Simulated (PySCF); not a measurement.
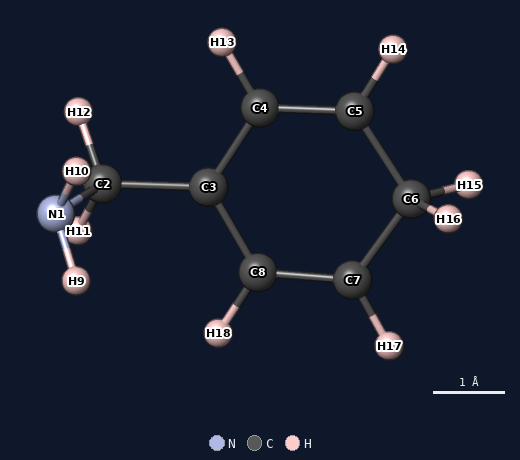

**Figure 1.** The structure as given in the input (ball-and-stick view, seen at a tilt; atoms are numbered from 1 in the order of the input). Bond lengths as drawn: C–C 1.35 to 1.50 Å, C–H 1.08 to 1.10 Å, C–N 1.47 Å and H–N 1.02 Å.

EPR calculation of C7H10N

The run: EPR calculation of C7H10N, multiplicity 2, SMILES NCC1=C[CH]CC=C1. Method and program: UKS B3LYP, pcH-1 on C H N, non-relativistic, mean-field spin-orbit, GIAO (PySCF 2.14.0).

It belongs to a series of runs on one base structure; here: H added to aryl C.

The program's output
```
UKS, coarse grid
  cycle   1  E = -327.41241637  |g| = 3.64e-01
  cycle   2  E = -327.39127488  |g| = 4.35e-01
  cycle   3  E = -327.48165941  |g| = 5.23e-02
  cycle   4  E = -327.48246250  |g| = 3.70e-02
  cycle   5  E = -327.48318597  |g| = 1.22e-02
  cycle   6  E = -327.48330191  |g| = 6.96e-03
  cycle   7  E = -327.48334975  |g| = 3.01e-03
  cycle   8  E = -327.48336770  |g| = 9.77e-04
  cycle   9  E = -327.48336869  |g| = 3.69e-04
UKS, final grid
  cycle   1  E = -327.48335609  |g| = 4.10e-04
  cycle   2  E = -327.48335607  |g| = 5.31e-04
  cycle   3  E = -327.48335620  |g| = 6.19e-05
  cycle   4  E = -327.48335620  |g| = 4.56e-05
  cycle   5  E = -327.48335621  |g| = 1.45e-05
E = -327.48335621 Eh   <S^2> = 0.7830 (exact 0.7500)
g shifts (ppm)      1          2          3
  rmc          -151       -151       -151
  gc             -1         44         28
  oz_so          -4        448        644
  total        -156        341        522
hyperfine (MHz)  atom isotope    a_iso     a_fc   dipolar eigenvalues
    0   14N       3.87       3.87     -3.35     -3.32      6.66
    1   13C     -18.22     -18.22     -0.75     -0.31      1.06
    2   13C      51.03      51.03    -44.51    -42.58     87.09
    3   13C     -36.46     -36.46    -22.94      9.78     13.15
    4   13C      36.47      36.47    -33.21    -31.18     64.39
    5   13C     -32.45     -32.45     -1.37     -0.31      1.67
    6   13C      35.89      35.89    -32.61    -30.59     63.20
    7   13C     -36.15     -36.15    -22.78      9.73     13.05
    8    1H      -4.19      -4.19     -5.23     -0.86      6.08
    9    1H      -4.24      -4.24     -5.30     -0.78      6.08
   10    1H      11.69      11.69     -3.16     -1.78      4.95
   11    1H       7.71       7.71     -3.14     -1.80      4.94
   12    1H       9.37       9.37     -3.94     -1.05      4.99
   13    1H     -27.10     -27.10    -15.63     -1.07     16.70
   14    1H     145.69     145.69     -3.75     -0.58      4.33
   15    1H     149.99     149.99     -3.74     -0.57      4.31
   16    1H     -26.64     -26.64    -15.35     -1.09     16.44
   17    1H       9.30       9.30     -3.91     -1.05      4.96
```

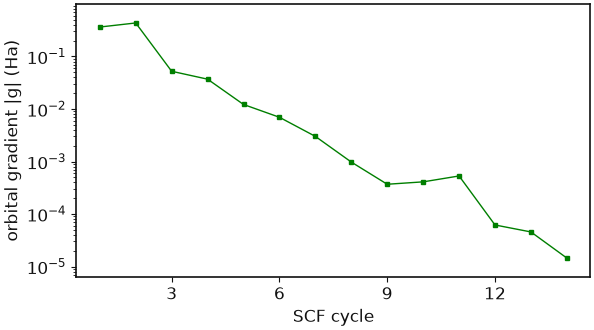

**Figure 2.** Convergence of the self-consistent field: orbital gradient |g| against the SCF cycle. All cycles printed in the log are drawn one after another.

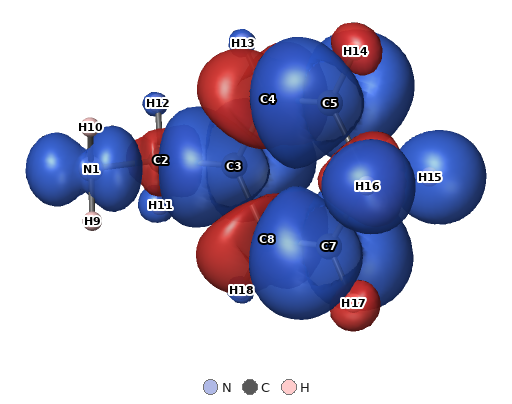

**Figure 3.** Isosurfaces of the spin density at +0.005 (blue) and −0.005 e/Å³ (red), seen at an oblique angle. The unpaired spin (1 electron) lies mostly on C3 (about 0.3), C5 (about 0.3) and C7 (about 0.2), in electrons by Hirshfeld's partition.

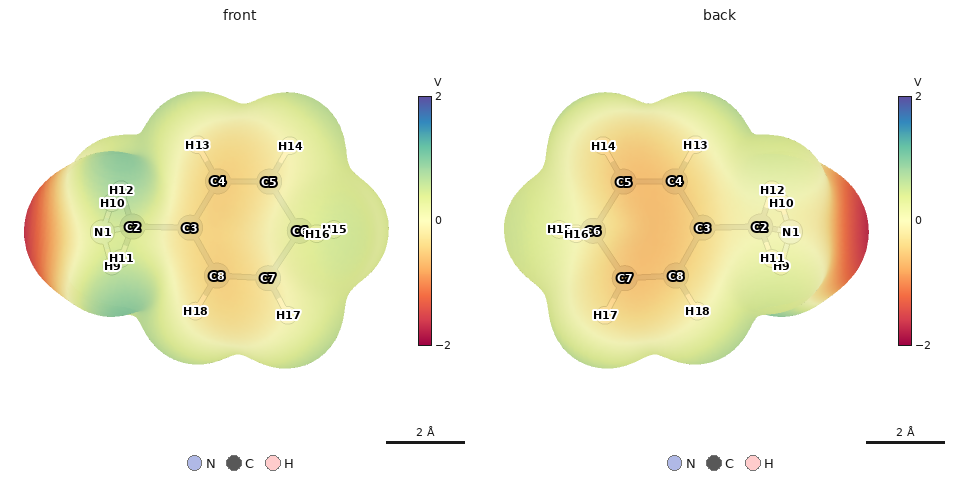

**Figure 4.** The electrostatic potential painted on the density surface at 0.001 e/bohr³, seen face on and from behind; the colour scale runs from red (negative) to blue (positive). A positive charge is drawn to the negative regions and a negative charge to the positive ones.

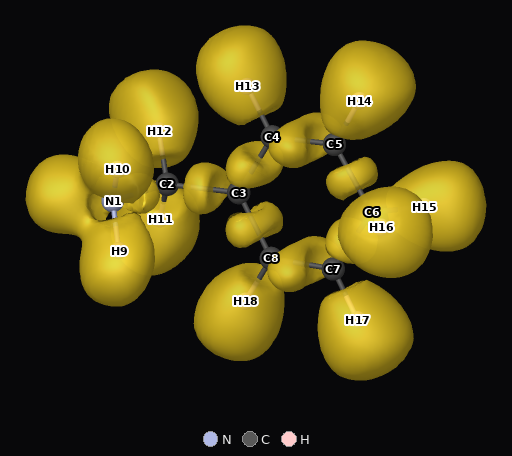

**Figure 5.** Isosurface of the electron localisation function at 0.75 (yellow), seen at a tilt. Core shells and regions of very low density are left out. Values along some short contacts: C–C (1.35 Å): the ELF peaks at about 0.95 between the atoms; a multiple bond by its length, whose ELF region spreads away from the axis. C–N (1.47 Å): the ELF peaks at about 0.95 between the atoms (localised, shared-pair bonding).

This output came from the following input.

The input
```
{"job": {"kind": "epr", "basis": "pcH-1"}, "charge": 0, "multiplicity": 2}
N      2.765542     0.562519    -0.135769
C      1.939677    -0.569826    -0.565091
C      0.487596    -0.365185    -0.251714
C     -0.052779    -0.786058     0.980758
C     -1.332785    -0.522043     1.332745
C     -2.260474     0.242217     0.451704
C     -1.626280     0.656968    -0.831855
C     -0.339459     0.363897    -1.131481
H      2.443357     1.411332    -0.591532
H      2.660900     0.700220     0.865297
H      2.091127    -0.689242    -1.641846
H      2.323183    -1.459338    -0.057996
H      0.583419    -1.344029     1.655371
H     -1.728339    -0.863274     2.278153
H     -3.161546    -0.359169     0.247124
H     -2.635887     1.131120     0.986012
H     -2.243827     1.209994    -1.524581
H      0.077815     0.686214    -2.076956
```

The first line tells a small driver script what to run in PySCF; the rest is the geometry in Å.

Run as:
```bash
OMP_NUM_THREADS=1 python <driver script> task.json out
```

Results in brief

- outcome: converged
- total energy: −327.483356 hartree
- ⟨S²⟩: 0.783
- isotropic g: 2.0026
- hardware: 1 CPU thread, shared host
- wall time: 92 s
- peak memory: 0.97 GiB

Hardware: one thread of Arm Neoverse V2. The machine was shared with other jobs.
